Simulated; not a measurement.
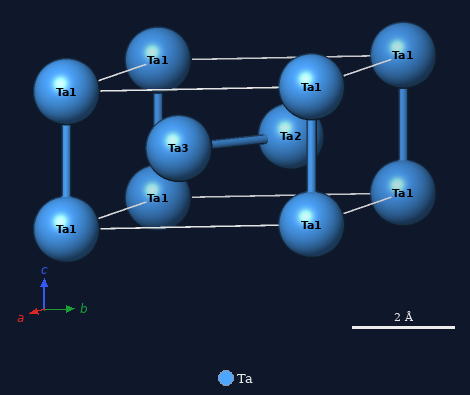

Figure 1. The input geometry (ball-and-stick view of the cell of the calculation, seen slightly off an axis; atoms are numbered from 1 in the order of the input). Near neighbours in the crystal (not all of them lie inside the picture): Ta has 2 Ta at 2.73 Å; Ta has 5 Ta at 2.73 to 2.81 Å.

Single-point calculation of Ta

Ta (P6/mmm, 3 atoms in the cell), set up with DFT, PBE, all-electron datasets made for the crystal.

**Input**
```yaml
crystal:
  lattice:
    - [4.8634078299, 0.0, 0.0]
    - [-2.4317039149, 4.2118347297, 0.0]
    - [0.0, 0.0, 2.7303794766]
  atoms:
    - { symbol: Ta, position: [0.0, 0.0, 0.0] }
    - { symbol: Ta, position: [0.3333333333, 0.6666666667, 0.5] }
    - { symbol: Ta, position: [0.6666666667, 0.3333333333, 0.5] }
kpoints:
  mp_grid: { grid: [9, 9, 12] }
scf:
  occupations: { method: fermi_dirac, width: 0.05 }
  algorithm: direct_min
hamiltonian:
  xc: pbe
  pseudopotentials: { kind: all_electron, datasets: crystal }
output:
  forces: true
  stress: true
  eigenvalues: true
basis:
  xc_grid: 4
```

Machine: 1 thread of Arm Neoverse V2, 24 GiB of memory available, shared host.

Launch command:
```bash
dft run input.yaml --threads 1 --pin off --max-ram 3072MiB --backend cpu --events-out ev --progress --plain --runs-dir out
```

**The program's output**
```
Error: hamiltonian.pseudopotentials.datasets: crystal, beside a feature not held to (scf.algorithm: direct_min / scf.convergence.dm_fallback; scf.algorithm: direct_min) — the datasets of this kind: all_electron run are made for its crystal, and no such run has been held to what stands beside, or a reason given rules it out; change each as told or leave it out, or set another kind (and leave the keys of all_electron out)
```

**Outcome**

```csv
quantity,value
outcome,refused by the program
space group (tolerance 0.01 Å),P6/mmm (191)
```

Settings chosen away from the usual ones: scf.algorithm = "direct_min", basis.xc_grid = 4. The program refused the input: “hamiltonian.pseudopotentials.datasets: crystal, beside a feature not held to (scf.algorithm: direct_min / scf.convergence.dm_fallback; scf.algorithm: direct_min) — the datasets of this kind: all_electron run are made for its crystal, and no such run has been held to what stands beside, or a reason given rules it out …”

Timing: the run behind this (3 atoms in its input) lasted 0.29 s of wall time on one thread of Arm Neoverse V2. The machine was shared, so the time is rough. The program was a development build.
